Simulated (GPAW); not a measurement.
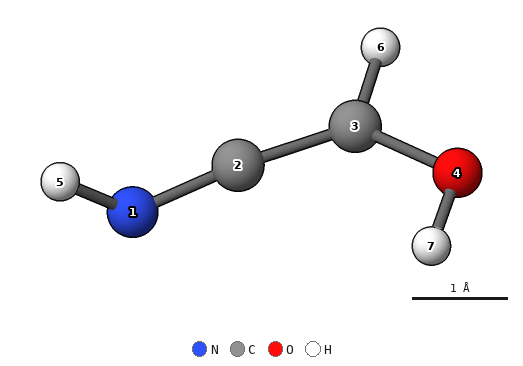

**Figure 1.** The structure (ball-and-stick view, seen at a tilt; atoms are numbered from 1 in the order of the input).

**Run report: C2H3NO, property calculation**

System: C2H3NO.
Method: PBE/dzp, RKS, scalar-relativistic datasets (GPAW 26.7.0).

The geometry comes from this level: GFN2-xTB.

Input file (c2h3no_sp.py):
```python
import numpy as np
from ase import Atoms
from ase.units import Bohr, Debye
from gpaw import GPAW

# Atomic positions
positions_bohr = np.array(
              [[  1.912573,  -1.121458,   2.570424],
               [  0.679451,  -0.041857,   0.947074],
               [ -0.976724,   1.058284,  -0.501552],
               [ -2.196183,   0.018519,  -2.557518],
               [  3.828264,  -1.180682,   2.428600],
               [ -1.476538,   3.012356,  -0.201256],
               [ -1.770825,  -1.745143,  -2.685773]])
atoms = Atoms('NCCOHHH', positions=positions_bohr * Bohr)
atoms.center(vacuum=4.5)

# GPAW settings
calculator = GPAW(mode='lcao', basis='dzp', h=0.18, xc='PBE', maxiter=150, txt='-')
atoms.calc = calculator

energy = atoms.get_potential_energy()
print(f'Energy                  {energy:.5f} eV')
forces = atoms.get_forces()
print('Forces (eV/Ang)')
for symbol, f in zip(atoms.symbols, forces):
    print(f'{symbol:2} {f[0]:9.4f} {f[1]:9.4f} {f[2]:9.4f}')
dipole = atoms.get_dipole_moment() / Debye
print(f'Dipole = {np.linalg.norm(dipole):.3f} D')
homo, lumo = calculator.get_homo_lumo()
print(f'HOMO: {homo:.3f} eV')
print(f'LUMO                    {lumo:.3f} eV')
print(f'Gap                     {lumo - homo:.3f} eV')
```

Machine: 1 thread of AMD EPYC (Zen 3), 189 GiB of memory available, shared host.

Run as:
```bash
python3 c2h3no_sp.py
```

What the program printed:
```
__  _  _
 | _ |_)|_||  |
 |__||  | ||/\| - 26.7.0

units:  Angstrom and eV
cores:  1
OpenMP: False

Versions:
  Python: 3.12.14
  ASE:    3.29.0
  Numpy:  2.5.5
  Scipy:  1.18.1
  Libxc:  7.0.0

Input parameters:
  mode=LCAO(),
  basis={'default': 'dzp'},
  h=0.18,
  maxiter=150,
  xc=XC(name='PBE')
        .-----------------------------.
       /|                             |
      / |                             |
     /  |                             |
    /   |                             |
   /    |                             |
  /     |                             |
 *      |                             |
 |      |                             |
 |      |           N                 |
 |      |        H C   H              |
 |      |        C                    |
 |      |      O                      |
 |      |      H                      |
 |      .-----------------------------.
 |     /                             /
 |    /                             /
 |   /                             /
 |  /                             /
 | /                             /
 |/                             /
 *-----------------------------*

Atoms  # Å, Bohr magnetons
|   | symbol |        x |        y |        z |    initial magnetic moments |
|---|--------|----------|----------|----------|-----------------------------|
| 0 |      N | 6.674260 | 4.830040 | 7.281460 | ( 0.0000,  0.0000,  0.0000) |
| 1 |      C | 6.021720 | 5.401340 | 6.422420 | ( 0.0000,  0.0000,  0.0000) |
| 2 |      C | 5.145310 | 5.983510 | 5.655840 | ( 0.0000,  0.0000,  0.0000) |
| 3 |      O | 4.500000 | 5.433290 | 4.567870 | ( 0.0000,  0.0000,  0.0000) |
| 4 |      H | 7.688000 | 4.798700 | 7.206410 | ( 0.0000,  0.0000,  0.0000) |
| 5 |      H | 4.880820 | 7.017560 | 5.814750 | ( 0.0000,  0.0000,  0.0000) |
| 6 |      H | 4.725090 | 4.500000 | 4.500000 | ( 0.0000,  0.0000,  0.0000) |

Unit cell  # Å
| periodic |         x |         y |         z |   lengths |    angles |
|----------|-----------|-----------|-----------|-----------|-----------|
|       no | 12.188000 |  0.000000 |  0.000000 | 12.188000 | 90.000000 |
|       no |  0.000000 | 11.517560 |  0.000000 | 11.517560 | 90.000000 |
|       no |  0.000000 |  0.000000 | 11.781460 | 11.781460 | 90.000000 |

Number of symmetries: 1
Symmetry operations  # r_c * U_cc + t_c -> r_c
|   | kind |            matrix            |
|---|------|------------------------------|
| 0 |  E   |  1, 0, 0,  0, 1, 0,  0, 0, 1 |

BZ-sampling:
  Number of BZ points: 1
  Number of IBZ points: 1

  Monkhorst-Pack size: [1, 1, 1]
  Monkhorst-Pack shift: [0, 0, 0]

K-points  # in reciprocal-cell coordinates
|   |                                coordinates |     weight |
|---|--------------------------------------------|------------|
| 0 | (  0.00000000,   0.00000000,   0.00000000) | 1.00000000 |

basis functions: 67
Spin-components: 1 (collinear spins)
Bands:           18
Projectors:      29
Spin-degeneracy: 2
Datatype:        <class 'float'>

  Storage: CPU
  Wave functions: 9_648 bytes (9_648 per core)

Parallelization:
  kpt:    1
  domain: 1
  band:   1

Density:
  Valence electrons: 22.0
  Components: 1
  Grid points: [68 64 64]
  Charge: 0.0  # |e|

Potential:
  Grid points: [68 64 64]

species:
  N:
    name:    Nitrogen
    Z:       7.0
    valence: 5
    core:    2
    charge:  0.0  # [|e|]
    file:    N.PBE.gz
    compensation charges:
      type: gauss
      rc: 0.18  # [Å]
      lmax: 2
    cutoffs:
      filter: 1.11  # [Å]
      core: 0.96  # [Å]
    projectors
    | kind |    occ | energy [eV] | rcut [Å] |
    |------|--------|-------------|----------|
    |   2s |  2.000 |     -18.583 |    0.603 |
    |   2p |  3.000 |      -7.089 |    0.529 |
    |    s |        |       8.629 |    0.603 |
    |    p |        |      20.123 |    0.529 |
    |    d |        |       0.000 |    0.577 |

    LCAO basis set for N:
      Name: dzp
      File: N.dzp.basis.gz
      Number of radial functions: 5
      Number of spherical harmonics: 13
        l=0, rc=4.8594 Bohr: 2s-sz confined orbital
        l=1, rc=6.0625 Bohr: 2p-sz confined orbital
        l=0, rc=2.6094 Bohr: 2s-dz split-valence wave
        l=1, rc=3.2656 Bohr: 2p-dz split-valence wave
        l=2, rc=6.0625 Bohr: d-type Gaussian polarization
      Number of RI-basis functions 0

  C:
    name:    Carbon
    Z:       6.0
    valence: 4
    core:    2
    charge:  0.0  # [|e|]
    file:    C.PBE.gz
    compensation charges:
      type: gauss
      rc: 0.20  # [Å]
      lmax: 2
    cutoffs:
      filter: 1.14  # [Å]
      core: 1.14  # [Å]
    projectors
    | kind |    occ | energy [eV] | rcut [Å] |
    |------|--------|-------------|----------|
    |   2s |  2.000 |     -13.751 |    0.635 |
    |   2p |  2.000 |      -5.284 |    0.635 |
    |    s |        |      13.461 |    0.635 |
    |    p |        |      21.927 |    0.635 |
    |    d |        |       0.000 |    0.635 |

    LCAO basis set for C:
      Name: dzp
      File: C.dzp.basis.gz
      Number of radial functions: 5
      Number of spherical harmonics: 13
        l=0, rc=5.5469 Bohr: 2s-sz confined orbital
        l=1, rc=6.6719 Bohr: 2p-sz confined orbital
        l=0, rc=3.0312 Bohr: 2s-dz split-valence wave
        l=1, rc=3.7500 Bohr: 2p-dz split-valence wave
        l=2, rc=6.6719 Bohr: d-type Gaussian polarization
      Number of RI-basis functions 0

  O:
    name:    Oxygen
    Z:       8.0
    valence: 6
    core:    2
    charge:  0.0  # [|e|]
    file:    O.PBE.gz
    compensation charges:
      type: gauss
      rc: 0.21  # [Å]
      lmax: 2
    cutoffs:
      filter: 1.17  # [Å]
      core: 0.83  # [Å]
    projectors
    | kind |    occ | energy [eV] | rcut [Å] |
    |------|--------|-------------|----------|
    |   2s |  2.000 |     -23.961 |    0.688 |
    |   2p |  4.000 |      -9.029 |    0.598 |
    |    s |        |       3.251 |    0.688 |
    |    p |        |      18.182 |    0.598 |
    |    d |        |       0.000 |    0.619 |

    LCAO basis set for O:
      Name: dzp
      File: O.dzp.basis.gz
      Number of radial functions: 5
      Number of spherical harmonics: 13
        l=0, rc=4.3438 Bohr: 2s-sz confined orbital
        l=1, rc=5.3906 Bohr: 2p-sz confined orbital
        l=0, rc=2.2969 Bohr: 2s-dz split-valence wave
        l=1, rc=2.8906 Bohr: 2p-dz split-valence wave
        l=2, rc=5.3906 Bohr: d-type Gaussian polarization
      Number of RI-basis functions 0

  H:
    name:    Hydrogen
    Z:       1.0
    valence: 1
    core:    0
    charge:  0.0  # [|e|]
    file:    H.PBE.gz
    compensation charges:
      type: gauss
      rc: 0.15  # [Å]
      lmax: 2
    cutoffs:
      filter: 0.85  # [Å]
      core: 0.53  # [Å]
    projectors
    | kind |    occ | energy [eV] | rcut [Å] |
    |------|--------|-------------|----------|
    |   1s |  1.000 |      -6.494 |    0.476 |
    |    s |        |      20.717 |    0.476 |
    |    p |        |       0.000 |    0.476 |

    LCAO basis set for H:
      Name: dzp
      File: H.dzp.basis.gz
      Number of radial functions: 3
      Number of spherical harmonics: 5
        l=0, rc=6.4219 Bohr: 1s-sz confined orbital
        l=0, rc=3.6094 Bohr: 1s-dz split-valence wave
        l=1, rc=6.4219 Bohr: p-type Gaussian polarization
      Number of RI-basis functions 0

Reference energy: -5615.300523  # eV

eigensolver:
  <gpaw.new.lcao.eigensolver.LCAOEigensolver object at 0x7fcacd65e330>
density mixing:
  MSR1-Mixer
  Pratt-step length: 0.05
  Maximum mixing coefficient: 0.75
  Old densities: 10
  SVD Regularization: 0.005
  Good broyden scale: 1.0
  Trust region scale: 1.0
  Backstep threshold: 4.0
  History deletion threshold: 6.0
  Fourier metric: weight=20.0, sigma=0.015

occupation numbers:
  # Zero width

FastPoissonSolver using
    Stencil: 6*3+1=19 point O(h^6) finite-difference Laplacian
    FFT axes: []
    FST axes: [np.int64(1), np.int64(2), np.int64(0)]

xc functional:
  name: PBE with 2 nearest neighbor stencil
interpolation: tri-quintic # 5. degree polynomial

        .-----------------------------.
       /|                             |
      / |                             |
     /  |                             |
    /   |                             |
   /    |                             |
  /     |                             |
 *      |                             |
 |      |                             |
 |      |           N                 |
 |      |        H C   H              |
 |      |        C                    |
 |      |      O                      |
 |      |      H                      |
 |      .-----------------------------.
 |     /                             /
 |    /                             /
 |   /                             /
 |  /                             /
 | /                             /
 |/                             /
 *-----------------------------*

Atoms  # Å, Bohr magnetons
|   | symbol |        x |        y |        z |    initial magnetic moments |
|---|--------|----------|----------|----------|-----------------------------|
| 0 |      N | 6.674260 | 4.830040 | 7.281460 | ( 0.0000,  0.0000,  0.0000) |
| 1 |      C | 6.021720 | 5.401340 | 6.422420 | ( 0.0000,  0.0000,  0.0000) |
| 2 |      C | 5.145310 | 5.983510 | 5.655840 | ( 0.0000,  0.0000,  0.0000) |
| 3 |      O | 4.500000 | 5.433290 | 4.567870 | ( 0.0000,  0.0000,  0.0000) |
| 4 |      H | 7.688000 | 4.798700 | 7.206410 | ( 0.0000,  0.0000,  0.0000) |
| 5 |      H | 4.880820 | 7.017560 | 5.814750 | ( 0.0000,  0.0000,  0.0000) |
| 6 |      H | 4.725090 | 4.500000 | 4.500000 | ( 0.0000,  0.0000,  0.0000) |

Unit cell  # Å
| periodic |         x |         y |         z |   lengths |    angles |
|----------|-----------|-----------|-----------|-----------|-----------|
|       no | 12.188000 |  0.000000 |  0.000000 | 12.188000 | 90.000000 |
|       no |  0.000000 | 11.517560 |  0.000000 | 11.517560 | 90.000000 |
|       no |  0.000000 |  0.000000 | 11.781460 | 11.781460 | 90.000000 |

Number of symmetries: 1
Symmetry operations  # r_c * U_cc + t_c -> r_c
|   | kind |            matrix            |
|---|------|------------------------------|
| 0 |  E   |  1, 0, 0,  0, 1, 0,  0, 0, 1 |

BZ-sampling:
  Number of BZ points: 1
  Number of IBZ points: 1

  Monkhorst-Pack size: [1, 1, 1]
  Monkhorst-Pack shift: [0, 0, 0]

K-points  # in reciprocal-cell coordinates
|   |                                coordinates |     weight |
|---|--------------------------------------------|------------|
| 0 | (  0.00000000,   0.00000000,   0.00000000) | 1.00000000 |

basis functions: 67
Spin-components: 1 (collinear spins)
Bands:           18
Projectors:      29
Spin-degeneracy: 2
Datatype:        <class 'float'>

  Storage: CPU
  Wave functions: 9_648 bytes (9_648 per core)

Parallelization:
  kpt:    1
  domain: 1
  band:   1

Density:
  Valence electrons: 22.0
  Components: 1
  Grid points: [68 64 64]
  Charge: 0.0  # |e|

Potential:
  Grid points: [68 64 64]

species:
  N:
    name:    Nitrogen
    Z:       7.0
    valence: 5
    core:    2
    charge:  0.0  # [|e|]
    file:    N.PBE.gz
    compensation charges:
      type: gauss
      rc: 0.18  # [Å]
      lmax: 2
    cutoffs:
      filter: 1.11  # [Å]
      core: 0.96  # [Å]
    projectors
    | kind |    occ | energy [eV] | rcut [Å] |
    |------|--------|-------------|----------|
    |   2s |  2.000 |     -18.583 |    0.603 |
    |   2p |  3.000 |      -7.089 |    0.529 |
    |    s |        |       8.629 |    0.603 |
    |    p |        |      20.123 |    0.529 |
    |    d |        |       0.000 |    0.577 |

    LCAO basis set for N:
      Name: dzp
      File: N.dzp.basis.gz
      Number of radial functions: 5
      Number of spherical harmonics: 13
        l=0, rc=4.8594 Bohr: 2s-sz confined orbital
        l=1, rc=6.0625 Bohr: 2p-sz confined orbital
        l=0, rc=2.6094 Bohr: 2s-dz split-valence wave
        l=1, rc=3.2656 Bohr: 2p-dz split-valence wave
        l=2, rc=6.0625 Bohr: d-type Gaussian polarization
      Number of RI-basis functions 0

  C:
    name:    Carbon
    Z:       6.0
    valence: 4
    core:    2
    charge:  0.0  # [|e|]
    file:    C.PBE.gz
    compensation charges:
      type: gauss
      rc: 0.20  # [Å]
      lmax: 2
    cutoffs:
      filter: 1.14  # [Å]
      core: 1.14  # [Å]
    projectors
    | kind |    occ | energy [eV] | rcut [Å] |
    |------|--------|-------------|----------|
    |   2s |  2.000 |     -13.751 |    0.635 |
    |   2p |  2.000 |      -5.284 |    0.635 |
    |    s |        |      13.461 |    0.635 |
    |    p |        |      21.927 |    0.635 |
    |    d |        |       0.000 |    0.635 |

    LCAO basis set for C:
      Name: dzp
      File: C.dzp.basis.gz
      Number of radial functions: 5
      Number of spherical harmonics: 13
        l=0, rc=5.5469 Bohr: 2s-sz confined orbital
        l=1, rc=6.6719 Bohr: 2p-sz confined orbital
        l=0, rc=3.0312 Bohr: 2s-dz split-valence wave
        l=1, rc=3.7500 Bohr: 2p-dz split-valence wave
        l=2, rc=6.6719 Bohr: d-type Gaussian polarization
      Number of RI-basis functions 0

  O:
    name:    Oxygen
    Z:       8.0
    valence: 6
    core:    2
    charge:  0.0  # [|e|]
    file:    O.PBE.gz
    compensation charges:
      type: gauss
      rc: 0.21  # [Å]
      lmax: 2
    cutoffs:
      filter: 1.17  # [Å]
      core: 0.83  # [Å]
    projectors
    | kind |    occ | energy [eV] | rcut [Å] |
    |------|--------|-------------|----------|
    |   2s |  2.000 |     -23.961 |    0.688 |
    |   2p |  4.000 |      -9.029 |    0.598 |
    |    s |        |       3.251 |    0.688 |
    |    p |        |      18.182 |    0.598 |
    |    d |        |       0.000 |    0.619 |

    LCAO basis set for O:
      Name: dzp
      File: O.dzp.basis.gz
      Number of radial functions: 5
      Number of spherical harmonics: 13
        l=0, rc=4.3438 Bohr: 2s-sz confined orbital
        l=1, rc=5.3906 Bohr: 2p-sz confined orbital
        l=0, rc=2.2969 Bohr: 2s-dz split-valence wave
        l=1, rc=2.8906 Bohr: 2p-dz split-valence wave
        l=2, rc=5.3906 Bohr: d-type Gaussian polarization
      Number of RI-basis functions 0

  H:
    name:    Hydrogen
    Z:       1.0
    valence: 1
    core:    0
    charge:  0.0  # [|e|]
    file:    H.PBE.gz
    compensation charges:
      type: gauss
      rc: 0.15  # [Å]
      lmax: 2
    cutoffs:
      filter: 0.85  # [Å]
      core: 0.53  # [Å]
    projectors
    | kind |    occ | energy [eV] | rcut [Å] |
    |------|--------|-------------|----------|
    |   1s |  1.000 |      -6.494 |    0.476 |
    |    s |        |      20.717 |    0.476 |
    |    p |        |       0.000 |    0.476 |

    LCAO basis set for H:
      Name: dzp
      File: H.dzp.basis.gz
      Number of radial functions: 3
      Number of spherical harmonics: 5
        l=0, rc=6.4219 Bohr: 1s-sz confined orbital
        l=0, rc=3.6094 Bohr: 1s-dz split-valence wave
        l=1, rc=6.4219 Bohr: p-type Gaussian polarization
      Number of RI-basis functions 0

Reference energy: -5615.300523  # eV

eigensolver:
  <gpaw.new.lcao.eigensolver.LCAOEigensolver object at 0x7fcac5022b10>
density mixing:
  MSR1-Mixer
  Pratt-step length: 0.05
  Maximum mixing coefficient: 0.75
  Old densities: 10
  SVD Regularization: 0.005
  Good broyden scale: 1.0
  Trust region scale: 1.0
  Backstep threshold: 4.0
  History deletion threshold: 6.0
  Fourier metric: weight=20.0, sigma=0.015

occupation numbers:
  # Zero width

FastPoissonSolver using
    Stencil: 6*3+1=19 point O(h^6) finite-difference Laplacian
    FFT axes: []
    FST axes: [np.int64(1), np.int64(2), np.int64(0)]

xc functional:
  name: PBE with 2 nearest neighbor stencil
interpolation: tri-quintic # 5. degree polynomial

Initialization done in: 20.792 s

convergence criteria:
- Maximum [total energy] change in last 3 cyles: 0.0005 eV / valence electron
- Maximum integral of absolute [dens]ity change: 0.0001 electrons / valence electron
- Maximum integral of absolute [eigenst]ate change: 4e-08 eV^2 / valence electron
maximum number of iterations: 150

SCF iterations
|iter     |     time |      energy | eigst |  dens |
|---------|----------|-------------|-------|-------|
|iter:   1| 00:00:21 |  -41.540255 |      c|       |
|iter:   2| 00:00:24 |  -41.202644 |      c| -0.81 |
|iter:   3| 00:00:26 |  -39.831570 |      c| -0.85 |
|iter:   4| 00:00:28 |  -39.809235 |      c| -1.41 |
|iter:   5| 00:00:31 |  -39.780858 |      c| -1.80 |
|iter:   6| 00:00:33 |  -39.779224 |      c| -2.10 |
|iter:   7| 00:00:36 |  -39.779050c|      c| -2.71 |
|iter:   8| 00:00:39 |  -39.779037c|      c| -3.17 |
|iter:   9| 00:00:41 |  -39.779037c|      c| -3.93 |
|iter:  10| 00:00:44 |  -39.779037c|      c| -4.46c|

Converged in 10 steps
SCF loop duration: 23.093 s (2.309 s/step)
Energy contributions relative to reference atoms: (reference = -5615.300523)

Energy contributions:
  Kinetic:          38.389611
  Coulomb:         -39.031970
  Zero:              0.620305
  External:          0.000000
  Xc:              -39.756984
  Entropy:           0.000000
  Spinorbit:         0.000000
  ----------------------------
  Free energy:     -39.779037
  Extrapolated:    -39.779037

dipole moment: (0.261987, -0.103735, -0.113182)  # |e|*Ang

Fermi level: -3.053
Eigenvalues  # (at kpt = [0.000, 0.000, 0.000])
| band index |      eig [eV] | occ [0-2] |
|------------|---------------|-----------|
|          0 |       -26.216 |     2.000 |
|        ... |               |           |
|          3 |       -14.739 |     2.000 |
|          4 |       -13.418 |     2.000 |
|          5 |       -11.615 |     2.000 |
|          6 |        -9.567 |     2.000 |
|          7 |        -8.910 |     2.000 |
|          8 |        -8.365 |     2.000 |
|          9 |        -8.180 |     2.000 |
|         10 |        -4.507 |     2.000 |
|         11 |        -1.599 |     0.000 |
|         12 |         0.784 |     0.000 |
|         13 |         1.663 |     0.000 |
|         14 |         2.157 |     0.000 |
|         15 |         3.358 |     0.000 |
|         16 |         6.192 |     0.000 |
|         17 |         8.260 |     0.000 |

Gap: 2.907 eV
Transition (v -> c):
  (s=0, k=0, n=10, [0.00, 0.00, 0.00]) -> (s=0, k=0, n=11, [0.00, 0.00, 0.00])
No difference between direct/indirect transitions
vacuum-level: 0.000  # V
Energy                  -39.77904 eV

Forces  # eV/Ang
|        x |        y |        z |
|----------|----------|----------|
|  0.12307 | -1.41421 |  2.27017 |  # N    0
|  0.19421 |  0.41728 | -0.57842 |  # C    1
| -0.90376 |  0.23300 | -0.91143 |  # C    2
| -0.66908 |  0.86171 | -0.63955 |  # O    3
|  1.09855 |  0.10526 | -0.35989 |  # H    4
| -0.20251 |  0.95659 |  0.17638 |  # H    5
|  0.30073 | -1.08989 | -0.00589 |  # H    6

Force computation time: 0.772  # s
Forces (eV/Ang)
N     0.1231   -1.4142    2.2702
C     0.1942    0.4173   -0.5784
C    -0.9038    0.2330   -0.9114
O    -0.6691    0.8617   -0.6395
H     1.0985    0.1053   -0.3599
H    -0.2025    0.9566    0.1764
H     0.3007   -1.0899   -0.0059
Dipole = 1.459 D
HOMO: -4.507 eV
LUMO                    -1.599 eV
Gap                     2.907 eV
```

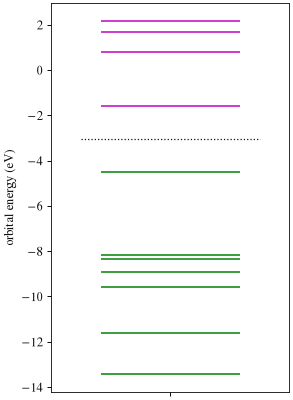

**Figure 2.** Orbital energies near the frontier; the dotted line parts filled from empty levels, and levels within 0.02 eV of each other stand side by side. Highest filled −4.51 eV, lowest empty −1.60 eV, 2.91 eV apart.

Results in brief:

- outcome: converged
- energy relative to the program's reference atoms: −39.7790 eV
- basis functions: 67
- largest force: 2.677 eV/Å
- HOMO: −4.51 eV
- LUMO: −1.60 eV
- dipole moment: 1.46 D
- wall time: 47 s
- peak memory: 0.66 GiB
